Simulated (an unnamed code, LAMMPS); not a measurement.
# An extra electron or hole in glassy 32SiO2-44B2O3-12CaO-12K2O (mol %) (128 atoms), part 2 of 4

Aim: add and remove one electron in glassy 32SiO2-44B2O3-12CaO-12K2O (mol %) (128 atoms), with atoms held and relaxed, and read trapping energy and localisation.

unnamed code; Kohn-Sham DFT, PBE, PAW (set soft_2), plane waves.

The cell: 11 Si, 30 B, 4 Ca, 8 K and 75 O. The quench rate of 20 K/ps is many orders above laboratory rates. The starting topology of bonds comes from the classical model. The Brillouin zone is sampled at Γ only, in a cell whose shortest periodic width is 12 Å.

So far. Step 2 (Single point at the start): The r.m.s. force at the start is 1.1 eV/Å. Step 3 (Relaxation): The relaxation converged after 43 steps, 14.5 eV below its start, with a largest force component of 0.016 eV/Å.

### Step 4. Single point at the relaxed geometry

The electronic structure is read at the final geometry, in a run of its own.

input.yaml reads:

```yaml
crystal:
  lattice:
    - [11.93712, 0.0, 0.0]
    - [0.0, 11.93712, 0.0]
    - [0.0, 0.0, 11.93712]
  atoms:
    - { symbol: Si, position: [0.41601, 0.73704, 0.77602] }
    - { symbol: Si, position: [0.61931, 0.11397, 0.05909] }
    - { symbol: Si, position: [0.61718, 0.14072, 0.44914] }
    - { symbol: Si, position: [0.5707, 0.65739, 0.43265] }
    - { symbol: Si, position: [0.28118, 0.17266, 0.98647] }
    - { symbol: Si, position: [0.56427, 0.46911, 0.04631] }
    [... 116 atom lines left out ...]
    - { symbol: O, position: [0.83148, 0.32071, 0.37784] }
    - { symbol: O, position: [0.53076, 0.17743, 0.1335] }
    - { symbol: O, position: [0.00845, 0.82213, 0.19629] }
    - { symbol: O, position: [0.01454, 0.01191, 0.11848] }
    - { symbol: O, position: [0.37018, 0.09346, 0.91252] }
    - { symbol: O, position: [0.92588, 0.49932, 0.4322] }
kpoints:
  mp_grid: { grid: [1, 1, 1] }
hamiltonian:
  xc: pbe
scf:
  occupations: { method: fixed }
output:
  forces: true
  stress: true
  populations: true
  dos:
    method: { smearing: { sigma: 0.15 } }
    de: 0.1
    projected: { site_lists: { B: [B], Ca: [Ca], K: [K], O: [O], Si: [Si] } }
  eigenvalues: true
  write_density: true
  write_potential: true
  volumetric_format: npy
  elf: true
```

Command:

```console
$ dft run input.yaml --threads 4 --pin off --max-ram 8192MiB --backend cpu --events-out ev --progress --plain --runs-dir out
```

Numbers of over 12 decimals in the logs are rounded to 6 here.

The log of the run:

```text
[...]
Crystal: 128 atoms, lattice volume = 1700.978 Å³
Basis set: ecut = 420 eV, 33131 PW (Γ), exchange–correlation on 160×160×160 points (8 copies of the dense FFT grid, shifted against one another)
Bands: 476, of which v1, the nominal top of the filled ones, is band 348 counted from 1 (347 counted from 0)
Symmetry: 1 space group operations
[...]
k-points: 1
[...]
SCF iter   1: F=—  HF=-73926.327394 eV  |F-HF|=—  |Δ(HF+E_count)|=         —  Δρ=2.70e-3  dr2=1.41e-1  ethr=1.77e-3  ⟨swp⟩=6.0  Hψ=1721  notcnv=0  defer=126
[...]
SCF iter  10: F=-73926.337004 eV  HF=-73926.337004 eV  |F-HF|=3.96e-8  |Δ(HF+E_count)|=   6.56e-9  Δρ=1.88e-6  dr2=5.46e-8  ethr=1.44e-11  ⟨swp⟩=25.0  Hψ=4901  notcnv=0
SCF 1 converged in 10 iterations: F = -73926.337004 eV  dr2 = 5.46e-8
[...]
WARN: The input density's exchange-correlation potential varies sharply where the density is thin. Do not read a vacuum level from v_tot or v_xc, or from such a field of the output density. On a cell that repeats whose density bears no net charge and no dipole along the vacuum's axis use v_es (v_loc + v_h of the components); [...]
SCF converged after 10 iterations
Free energy (F): -73926.337004 eV
[...]
Internal energy: -73926.337004 eV  (E = F + TS)
E sigma→0 (E₀):  -73926.337004 eV
Fermi energy:    3.449781 eV
[...]
--- Forces (eV/Å), atoms counted from 1 ---
  atom   1  Si    -0.00399706     0.00873159     0.00354204
  atom   2  Si     0.00150589    -0.00101355    -0.00122775
  atom   3  Si    -0.00408880    -0.00918651     0.00228604
  atom   4  Si     0.01274664    -0.00783405    -0.00396774
  atom   5  Si     0.00733560     0.00193018     0.00236583
  atom   6  Si     0.00096133    -0.00280976    -0.00520341
  atom   7  Si     0.00234688    -0.01296120     0.00153977
  atom   8  Si    -0.00592750    -0.00354939     0.00431860
  atom   9  Si    -0.00140444     0.00303028    -0.00201640
  atom  10  Si     0.00084458     0.00243247     0.00331274
  atom  11  Si    -0.00080382    -0.00515805     0.00669799
  atom  12  B      0.00298720    -0.00184659     0.00419974
  atom  13  B      0.00381212     0.00525851     0.00232263
  atom  14  B      0.00197654     0.00044020     0.00291775
[...]
atom 127  O     -0.00317701    -0.00140263     0.00182066
  atom 128  O      0.00321992    -0.00190611     0.00171522
  max |Σ_I F_I| component: 8.12e-5 eV/Å
--- Stress (GPa, compression-positive) ---
       -1.089462      -0.276141       0.458007
       -0.276138      -1.692330       0.080832
        0.458009       0.080821      -1.235615
  P = ⅓ Tr σ = -1.3391 GPa (-13.391 kbar)
--- Band table (eV) ---
[...]
--- Löwdin populations: 128 sites ---
  site symbol       q [e]
     0     Si      2.3414
     1     Si      2.2645
     2     Si      2.2339
[...]
127      O      6.5061
  spilling = 0.009916 (of n_electrons = 696.000000)
```

Elapsed: 33 s, on 4 threads of Arm Neoverse V2, shared host; peak memory 2.5 GiB; 2.1 min of CPU time.

The program notes that the exchange-correlation potential is rough where the density is thin.

The run gave:

```yaml
free_energy: -73926.3370 eV
free_energy_per_atom: -577.5495 eV/atom
scf_cycles: 10
pressure: -1.339 GPa
r_m_s_force_component: 0.00334 eV/Å
longest_force: 0.01974 eV/Å
fermi_energy: 3.45 eV
spacing_of_highest_filled_and_lowest_empty_level: 3.251 eV
spilling_of_the_projection: 0.009916
```

Löwdin charges by element and coordination (they lack the spilled electrons, 0.054 e an atom on average):

| element | coordination | atoms | mean charge (e) | spread | least | most |
| --- | --- | --- | --- | --- | --- | --- |
| B | all | 30 | 0.596 | 0.0269 | 0.522 | 0.653 |
| B | 3 | 19 | 0.597 | 0.0319 | 0.522 | 0.653 |
| B | 4 | 11 | 0.594 | 0.0144 | 0.563 | 0.609 |
| Ca | all | 4 | 1.80 | 0.0167 | 1.78 | 1.81 |
| Ca | 5 | 2 | 1.80 | 0.0187 | 1.78 | 1.81 |
| Ca | 6 | 2 | 1.80 | 0.0146 | 1.78 | 1.81 |
| K | all | 8 | 0.892 | 0.0099 | 0.881 | 0.912 |
| K | 4 | 2 | 0.890 | 0.0047 | 0.885 | 0.894 |
| K | 5 | 3 | 0.901 | 0.0088 | 0.890 | 0.912 |
| K | 6 | 1 | 0.883 | 0 | 0.883 | 0.883 |
| K | 7 | 2 | 0.885 | 0.004 | 0.881 | 0.889 |
| O | all | 75 | -0.591 | 0.122 | -0.976 | -0.376 |
| O | 2 | 23 | -0.566 | 0.109 | -0.776 | -0.376 |
| O | 3 | 44 | -0.605 | 0.132 | -0.976 | -0.415 |
| O | 4 | 8 | -0.585 | 0.0886 | -0.733 | -0.481 |
| Si | all | 11 | 1.73 | 0.0289 | 1.66 | 1.77 |

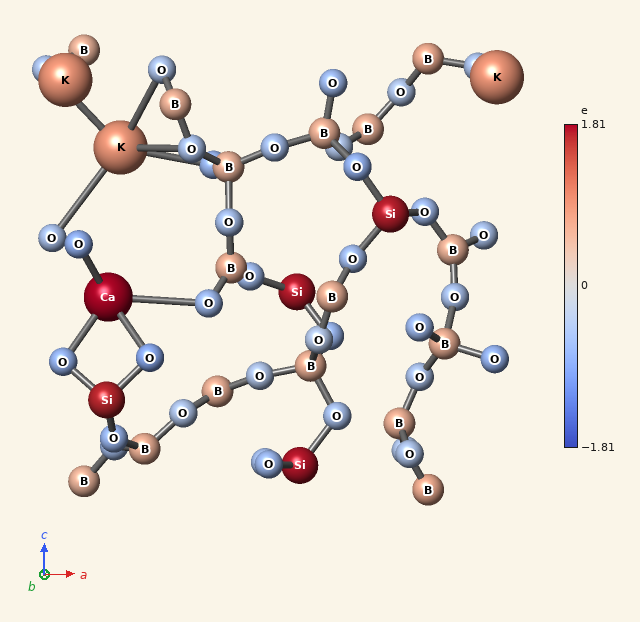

Atoms coloured by Löwdin charge. Drawn is a slice 4 Å thick, seen along the normal of the ac plane.

Density of states as counts of states in windows of 1 eV (from the Fermi level), total and the larger projections:

| from (eV) | to (eV) | total | O p | B p |
| --- | --- | --- | --- | --- |
| -10 | -9 | 21.8 | 15.0 | 1.4 |
| -9 | -8 | 22.1 | 15.3 | 2.2 |
| -8 | -7 | 34.2 | 24.0 | 5.3 |
| -7 | -6 | 43.4 | 30.7 | 8.3 |
| -6 | -5 | 30.1 | 21.7 | 5.6 |
| -5 | -4 | 46.2 | 36.1 | 5.2 |
| -4 | -3 | 63.3 | 55.0 | 3.1 |
| -3 | -2 | 78.8 | 73.0 | 1.8 |
| -2 | -1 | 72.2 | 68.4 | 1.1 |
| -1 | 0 | 31.3 | 30.1 | 0.3 |
| 0 | 1 | 1.3 | 1.2 | 0.0 |
| 1 | 3 | 0.0 | 0.0 | 0.0 |
| 3 | 4 | 2.3 | 0.1 | 0.0 |
| 4 | 5 | 11.9 | 1.0 | 2.3 |

With fixed occupations the program's Fermi level is the highest filled level; weight inside the gap is the broadening of levels at its edges.

Between -26 and -10 eV lie 227 more states.

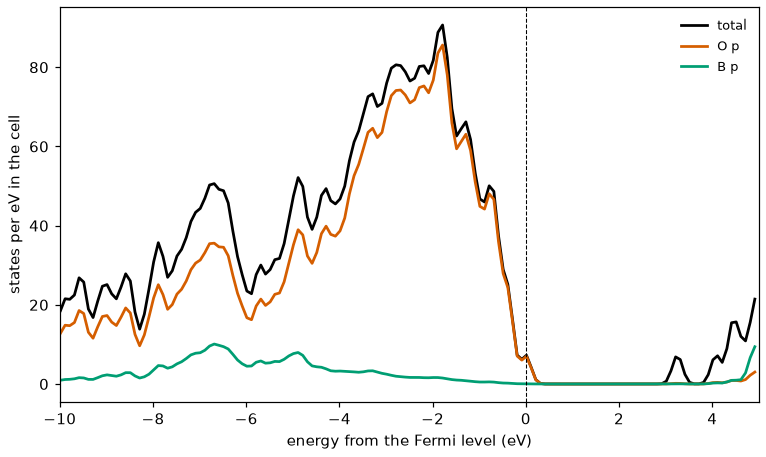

Total and projected density of states, with the broadening of the input.

The levels nearest the highest filled one (over half full), pooled over k-points and spins:

| level less the highest filled one (eV) | occupation |
| --- | --- |
| -0.616 | 2 |
| -0.521 | 2 |
| -0.434 | 2 |
| -0.360 | 2 |
| -0.337 | 2 |
| 0 | 2 |
| 3.25 | 0 |
| 4.08 | 0 |
| 4.42 | 0 |
| 4.45 | 0 |
| 4.62 | 0 |
| 4.85 | 0 |

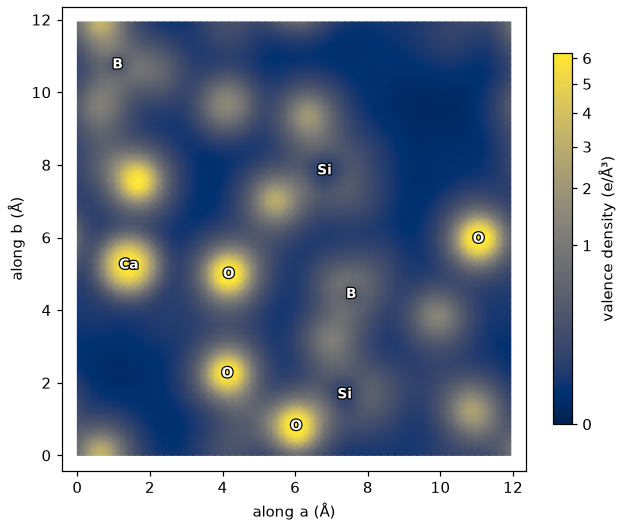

Valence density in the ab plane at fractional z = 0.433, with atoms of Si and B and Ca and O within 0.2 Å of it. It is the smooth field of the valence electrons, not physical close to the nuclei. The colour scale is stretched toward low values.

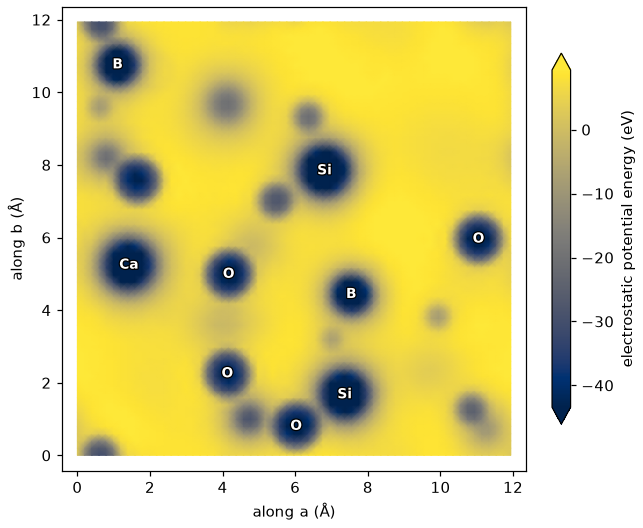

Electrostatic potential energy in the ab plane at fractional z = 0.433, with atoms of Si and B and Ca and O within 0.2 Å of it. With pseudopotentials it is smooth inside the atoms' cores, unlike the true potential.

The highest filled and lowest empty levels differ by 3.25 eV (at Γ alone); a semilocal functional tends to put such gaps too low. In a disordered cell it changes from sample to sample, and tail or defect levels can set it. Mean Löwdin charges: B +0.60, Ca +1.80, K +0.89, O -0.59, Si +1.73 e (they miss 0.99 % of the electrons, so they add up to more than the cell's charge).

### Step 5. An extra electron, atoms held

The electron count changes by one with the atoms held: a vertical process, on a uniform background, with spin and a narrow Fermi–Dirac smearing. Its energy against the neutral cell hangs on the program's zero of potential.

input.yaml reads:

```yaml
crystal:
  lattice:
    - [11.93712, 0.0, 0.0]
    - [0.0, 11.93712, 0.0]
    - [0.0, 0.0, 11.93712]
  atoms:
    [... the 128 atom lines of step 4 ...]
total_charge: -1
kpoints:
  mp_grid: { grid: [1, 1, 1] }
hamiltonian:
  xc: pbe
scf:
  occupations: { method: fermi_dirac, width: 0.01 }
  lower_state_search: "off"
output:
  forces: true
  stress: true
  populations: true
  dos:
    method: { smearing: { sigma: 0.08 } }
    de: 0.1
    projected: { site_lists: { B: [B], Ca: [Ca], K: [K], O: [O], Si: [Si] } }
  eigenvalues: true
  write_density: true
  write_potential: true
  volumetric_format: npy
magnetization:
  spin_polarized: true
  initial_magnetization: 1
```

The log of the run:

```text
[...]
Crystal: 128 atoms, lattice volume = 1700.978 Å³
Basis set: ecut = 420 eV, 33131 PW (Γ), exchange–correlation on 160×160×160 points (8 copies of the dense FFT grid, shifted against one another)
Bands: 477, of which v1, the nominal top of the filled ones, is band 349 counted from 1 (348 counted from 0)
Symmetry: 1 space group operations
[...]
k-points: 1
[...]
Starting moments: Σ|m| = 1 μB on 128 of 128 sites
[...]
SCF iter   1: F=—  HF=-73973.370510 eV  |F-HF|=—  |Δ(HF+E_count)|=         —  Δρ=4.61e-2 (↑4.61e-2 ↓4.53e-2)  dr2=1.69e2  dr2_m=1.77e-1  M=1.000 μB ∫|m|=1.037 μB  β_m=1.00  ethr=3.10e-3  ⟨swp⟩=12.0  Hψ=5034  notcnv=0  defer=206
[...]
spin=Collinear: Resta preconditioning applied to the charge; magnetization (m = ρ↑ − ρ↓) channel mixes plain (no charge-response kernel on spin).
SCF iter   2: F=—  HF=-73936.773721 eV  |F-HF|=—  |Δ(HF+E_count)|=         —  Δρ=2.61e-2 (↑2.54e-2 ↓2.61e-2)  dr2=5.62e1  dr2_m=1.18e-1  M=0.383 μB ∫|m|=0.458 μB  β_m=0.30  ethr=3.10e-3  ⟨swp⟩=4.0  Hψ=1839  notcnv=0  defer=239
[...]
spin=Collinear: Kerker preconditioning applied to the charge; magnetization (m = ρ↑ − ρ↓) channel mixes plain (no charge-response kernel on spin).
SCF iter   3: F=—  HF=-73929.756797 eV  |F-HF|=—  |Δ(HF+E_count)|=    7.02e0  Δρ=1.90e-2 (↑1.84e-2 ↓1.90e-2)  dr2=3.31e1  dr2_m=6.12e-2  M=0.663 μB ∫|m|=0.716 μB  β_m=0.30  ethr=3.10e-3  ⟨swp⟩=3.5  Hψ=1492  notcnv=0  defer=240
SCF iter   4: F=—  HF=-73922.194344 eV  |F-HF|=—  |Δ(HF+E_count)|=    7.56e0  Δρ=8.37e-3 (↑7.99e-3 ↓8.37e-3)  dr2=9.56e0  dr2_m=3.37e-2  M=0.936 μB ∫|m|=0.970 μB  β_m=0.30  ethr=3.10e-3  ⟨swp⟩=4.5  Hψ=2552  notcnv=0  defer=243
[...]
SCF iter   8: F=—  HF=-73919.786168 eV  |F-HF|=—  |Δ(HF+E_count)|=   4.70e-2  Δρ=1.53e-3 (↑1.53e-3 ↓1.46e-3)  dr2=6.05e-1  dr2_m=3.05e-3  M=0.991 μB ∫|m|=1.004 μB  β_m=0.30  ethr=1.28e-4  ⟨swp⟩=5.0  Hψ=1123  notcnv=0  defer=244
[...]
spin-set hold released at iteration 8 (site moments contracting): the magnetisation degrees of freedom join the quasi-Newton model from the next iteration; the mixer history was flushed
SCF iter   9: F=—  HF=-73919.790085 eV  |F-HF|=—  |Δ(HF+E_count)|=   3.92e-3  Δρ=1.21e-3 (↑1.21e-3 ↓1.14e-3)  dr2=5.43e-1  dr2_m=1.61e-3  M=0.986 μB ∫|m|=0.998 μB  β_m=0.45  ethr=8.68e-5  ⟨swp⟩=2.5  Hψ=727  notcnv=0  defer=244
[...]
SCF iter  11: F=—  HF=-73919.659792 eV  |F-HF|=—  |Δ(HF+E_count)|=   3.22e-2  Δρ=7.09e-4 (↑7.09e-4 ↓6.85e-4)  dr2=2.58e-2  dr2_m=1.22e-4  M=0.999 μB ∫|m|=1.017 μB  β_m=0.68  ethr=2.37e-5  ⟨swp⟩=4.5  Hψ=1595  notcnv=0  defer=246
[...]
SCF iter  19: F=—  HF=-73919.667786 eV  |F-HF|=—  |Δ(HF+E_count)|=  5.82e-11  Δρ=1.77e-6 (↑1.77e-6 ↓1.76e-6)  dr2=1.78e-7  dr2_m=3.02e-9  M=0.958 μB ∫|m|=0.974 μB  β_m=0.75  ethr=5.60e-11  ⟨swp⟩=3.5  Hψ=1392  notcnv=0  defer=247
SCF iter  20: F=-73919.667786 eV  HF=-73919.667786 eV  |F-HF|=1.16e-8  |Δ(HF+E_count)|=   9.24e-8  Δρ=3.51e-7 (↑3.51e-7 ↓3.35e-7)  dr2=1.55e-8  dr2_m=4.74e-11  M=0.959 μB ∫|m|=0.975 μB  ethr=1.43e-11  ⟨swp⟩=25.0  Hψ=9063  notcnv=0
SCF 1 converged in 20 iterations: F = -73919.667786 eV  dr2 = 1.55e-8
[...]
SCF converged after 20 iterations
Magnetization: 0.9586 μB (348.9793 up, 348.0207 down)
Absolute magnetization: 0.9755 μB (∫|ρ↑−ρ↓|, with the PAW one-centre terms)
[...]
Per-site moments (μB) at R_I (Å): [(0.000621341, 0.658057), (0.000211465, 0.649624), (0.000283268, 0.662738), (0.000400308, 0.665838), (0.000167048, 0.655683), [...]
Free energy (F): -73919.667786 eV
[...]
Internal energy: -73919.665771 eV  (E = F + TS)
E sigma→0 (E₀):  -73919.666778 eV
Entropy (-TS):   -0.002015 eV (-0.016 meV/atom)
Fermi energy:    6.674685 eV
[...]
Σ components = -73919.667786   (vs F -73919.667786, Δ=0.00e0)
--- Forces (eV/Å), atoms counted from 1 ---
  atom   1  Si    -0.16049436     0.17950503    -0.04594539
  atom   2  Si     0.14493282    -0.04935045    -0.24716989
  atom   3  Si     0.09492249    -0.12347752     0.16152111
  atom   4  Si     0.03834561     0.04078348     0.13809146
[...]
atom 128  O     -0.02877637    -0.06696169    -0.12782917
  max |Σ_I F_I| component: 2.98e-5 eV/Å
--- Stress (GPa, compression-positive) ---
       -1.211431      -0.304060       0.520112
       -0.304057      -1.908232       0.090728
        0.520114       0.090718      -1.215588
  P = ⅓ Tr σ = -1.4451 GPa (-14.451 kbar)
--- Band table (eV) ---
[...]
--- Löwdin populations: 128 sites ---
  site symbol       q [e]    m [muB]
     0     Si      2.3480     0.0024
     1     Si      2.2651     0.0004
     2     Si      2.2382     0.0013
[...]
127      O      6.5101     0.0011
  spilling = 0.010014 (of n_electrons = 697.000000)
```

Elapsed: 94 s, on 4 threads; peak memory 4.2 GiB; 6.2 min of CPU time.

An extra electron, atoms held: the energy stands 6.67 eV above that of the reference, with a moment of 0.96 μB.

The levels nearest the highest filled one (over half full), pooled over k-points and spins:

| level less the highest filled one (eV) | occupation |
| --- | --- |
| -3.61 | 1 |
| -3.27 | 1 |
| -3.27 | 1 |
| 0 | 0.979 |
| 0.0771 | 0.021 |
| 0.789 | 0 |
| 0.889 | 0 |
| 1.18 | 0 |

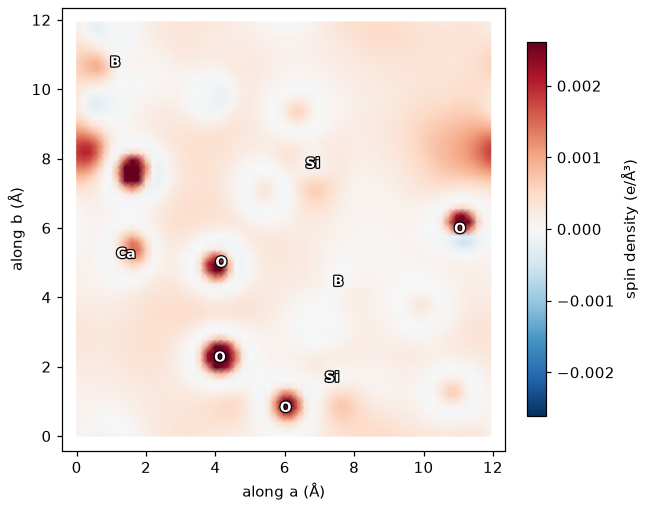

Spin density in the ab plane at fractional z = 0.433, with atoms of Si and B and Ca and O within 0.2 Å of it.

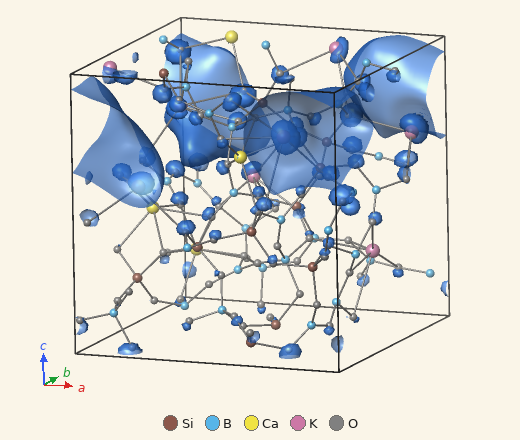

Surface of spin density = 0.002 e/Å³, which holds about 50 % of the integral of its size.

(Continued in part 3 of 4.)

[Logs are printed without paths, hosts, clocks, repeated set-up lines and the standing remarks that a program may print on its own settings, such as how far it seeks lower states.]

[Hosts, paths, dates, database ids (printed as entryN), source tags and the programs' standing remarks are cut or masked in the printed files.]
